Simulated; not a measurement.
# Mg2CdS: the cost of one run

Method: DFT PBE, scalar-relativistic, plane waves, PAW.

## (1) The structure to begin with

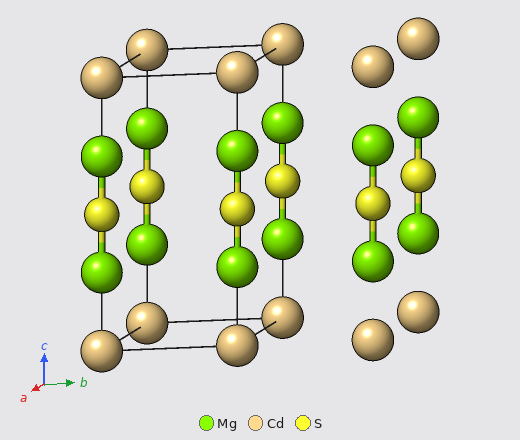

The starting structure, seen slightly off an axis (magnesium green, cadmium orange, sulfur yellow). 1×2×1 cells are drawn. Atoms on the faces are drawn again on the opposite ones.

Coordinates:

```xyz
4
Lattice="3.8565 0.0000 0.0000 -1.9283 3.3398 0.0000 0.0000 0.0000 7.8129" Properties=species:S:1:pos:R:3 pbc="T T T"
Mg    0.0000    0.0000    2.2479
Mg    0.0000    0.0000    5.5650
Cd    0.0000    0.0000    0.0000
S     0.0000    0.0000    3.9065
```

Recipe of the guess: random cell by space group and Wyckoff sites (P6/mmm, No. 191). Its size is a rough estimate.

## (2) A first look at the guess

input.yaml

```yaml
crystal:
  lattice:
    - [3.85651447, 0.0, 0.0]
    - [-1.92825724, 3.33983951, 0.0]
    - [0.0, 0.0, 7.81290145]
  atoms:
    - { symbol: Mg, position: [0.0, 0.0, 0.28771925] }
    - { symbol: Mg, position: [0.0, 0.0, 0.71228075] }
    - { symbol: Cd, position: [0.0, 0.0, 0.0] }
    - { symbol: S, position: [0.0, 0.0, 0.5] }
basis:
  ecutwfc: 420
kpoints:
  mp_grid: { grid: [6, 6, 2] }
hamiltonian:
  xc: pbe
scf:
  occupations: { method: gaussian, width: 0.1 }
  lower_state_search: "off"
output:
  forces: true
  stress: true
  eigenvalues: true
```

The run is started by

```
$ dft run input.yaml --threads 1 --pin off --max-ram 2560MiB --backend cpu --events-out ev --progress --plain --runs-dir out
```

Q: Estimate wall time and peak memory on 1 thread of Arm Neoverse V1, shared host.

About 2.9 s, with a peak of 0.34 GiB.
